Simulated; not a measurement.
# Frequency calculation, with input and output: C$_{2}$F$_{3}$

- system: C$_{2}$F$_{3}$, multiplicity 2
- method: HF/6-31G*, UHF

The geometry was optimised with HF/6-31G*. Figures and captions count atoms from 1; the log counts them from 0 in places.

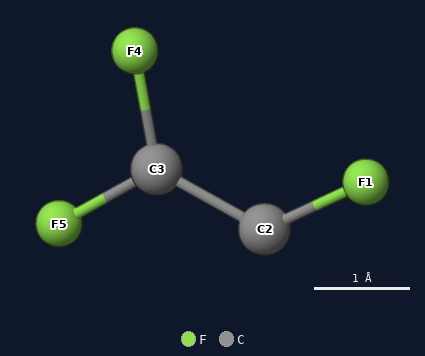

Figure 1. The structure as given in the input (ball-and-stick view, seen at a tilt; atoms are numbered from 1 in the order of the input). Bond lengths as drawn: C–C 1.32 Å and C–F 1.30 Å.

**Input file**
```yaml
crystal:
  periodic: [false, false, false]
  atoms:
    - {symbol: F, position_ang: [0.556779, -1.043995, 1.483791]}
    - {symbol: C, position_ang: [0.518085, 0.057769, 0.792569]}
    - {symbol: C, position_ang: [-0.124987, 0.250752, -0.342437]}
    - {symbol: F, position_ang: [-0.835344, -0.653512, -0.957794]}
    - {symbol: F, position_ang: [-0.114533, 1.388986, -0.976119]}
basis:
  gaussian: {orbitals: "6-31G*"}
magnetization: {spin_polarized: true, initial_magnetization: 1}
hamiltonian: {xc: hf}
phonons: {temperatures: {t_min: 298.15, t_max: 298.15, t_step: 1}}
```

Run on 1 thread of Arm Neoverse V2, 112 GiB of memory available, shared host.

Launch command:
```bash
dft run molecule.yaml --threads 1 --pin off --max-ram 3480MiB --events-out events.jsonl --progress --plain --runs-dir runs
```

**What the program printed**
```
Functional definition: HF
  name "HF"
  exchange = exact_x
  correlation = 0
736 factors; integrals over basis functions are off by at most 1.5e-4 eV
mean field evaluation 1: about -10172.0334 eV, gradient 2.3e1 eV
mean field evaluation 2: about -10172.1083 eV, gradient 2.3e1 eV
mean field evaluation 4: about -10174.6089 eV, gradient 3.3e0 eV
mean field evaluation 8: about -10174.7842 eV, gradient 7.2e-1 eV
mean field evaluation 16: about -10174.8690 eV, gradient 4.0e-5 eV
mean field -10174.86899275 eV, -373.9195387098 hartree, gradient 4.0e-5 eV, S^2 0.964750; 0 other end points of the search recorded, 0 dependent functions left out
the calculation of the forces begins
reference -10174.86899275 eV, -373.9195387098 hartree; 20, 19 occupied and 55, 56 virtual orbitals, 736 factors
these checks for a lower state are left out or cut short: stability, starts, cluster_reference, orbital_swaps, neighbouring_geometries, increment
736 factors; integrals over basis functions are off by at most 1.5e-4 eV
mean field -10174.86898568 eV, -373.9195384499 hartree, gradient 2.4e-6 eV, S^2 0.964645; 0 other end points of the search recorded, 0 dependent functions left out
[... from here on the field's lines of each further geometry are left out, up to the last ...]
the calculation of the forces begins
reference -10174.86893502 eV, -373.9195365883 hartree; 20, 19 occupied and 55, 56 virtual orbitals, 736 factors
these checks for a lower state are left out or cut short: stability, starts, cluster_reference, orbital_swaps, neighbouring_geometries, increment
736 factors; integrals over basis functions are off by at most 1.5e-4 eV
mean field -10174.86893783 eV, -373.9195366913 hartree, gradient 2.0e-6 eV, S^2 0.964785; 0 other end points of the search recorded, 0 dependent functions left out
the calculation of the forces begins
reference -10174.86893783 eV, -373.9195366913 hartree; 20, 19 occupied and 55, 56 virtual orbitals, 736 factors
Total energy: -10174.86899275 eV, -373.9195387098 hartree
Atom 0 at     0.556779    -1.043995     1.483791 Å, force     0.000104    -0.000036     0.000080 eV/Å
Atom 1 at     0.518085     0.057769     0.792569 Å, force    -0.000459    -0.000639    -0.000184 eV/Å
Atom 2 at    -0.124987     0.250752    -0.342437 Å, force    -0.000692    -0.001013    -0.000619 eV/Å
Atom 3 at    -0.835344    -0.653512    -0.957794 Å, force     0.001177     0.001171     0.001271 eV/Å
Atom 4 at    -0.114533     1.388986    -0.976119 Å, force    -0.000131     0.000517    -0.000547 eV/Å
Dipole moment:     0.066613     0.086270     0.056858 e Å
Vibrations: 228.39 312.23 463.39 514.17 658.71 967.19 1347.89 1474.74 1861.99 cm⁻¹, zero-point energy 0.485318 eV
```

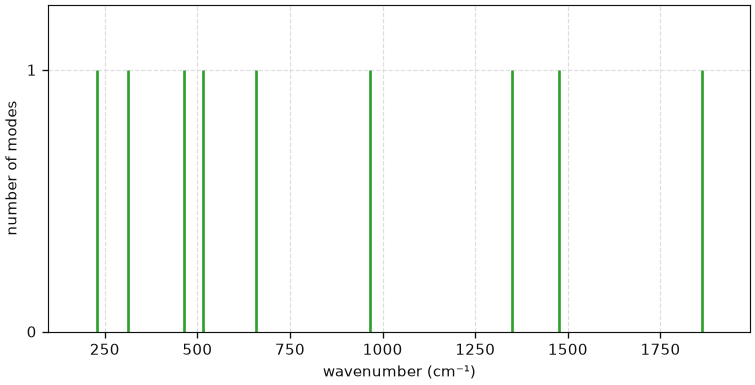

Figure 2. Harmonic vibrational wavenumbers from the force constants; neighbouring modes closer than 7 cm⁻¹ are counted in one stick. 9 modes from 228 to 1862 cm⁻¹, none imaginary.

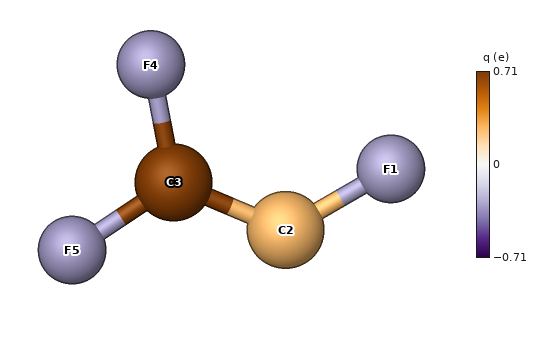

Figure 3. Mulliken charges, as the colour of each atom (ball-and-stick view, seen at a tilt; atoms are numbered from 1 in the order of the input). By element: F −0.32 to −0.30 and C +0.27 to +0.67 e.

**Summary**

```json
{"quantity": "outcome", "value": "converged"}
{"quantity": "total energy", "value": "−373.919539 hartree"}
{"quantity": "basis functions", "value": "75"}
{"quantity": "largest force", "value": "0.002 eV/Å"}
{"quantity": "⟨S²⟩", "value": "0.965"}
{"quantity": "zero-point energy", "value": "0.017835 hartree"}
{"quantity": "dipole moment", "value": "0.59 D"}
{"quantity": "wavenumbers, lowest and highest", "value": "228 and 1862 cm⁻¹"}
{"quantity": "wall time", "value": "25 s"}
{"quantity": "peak memory", "value": "0.15 GiB"}
```

⟨S²⟩ is 0.96 against 0.75 for a pure state: the solution is spin-contaminated.
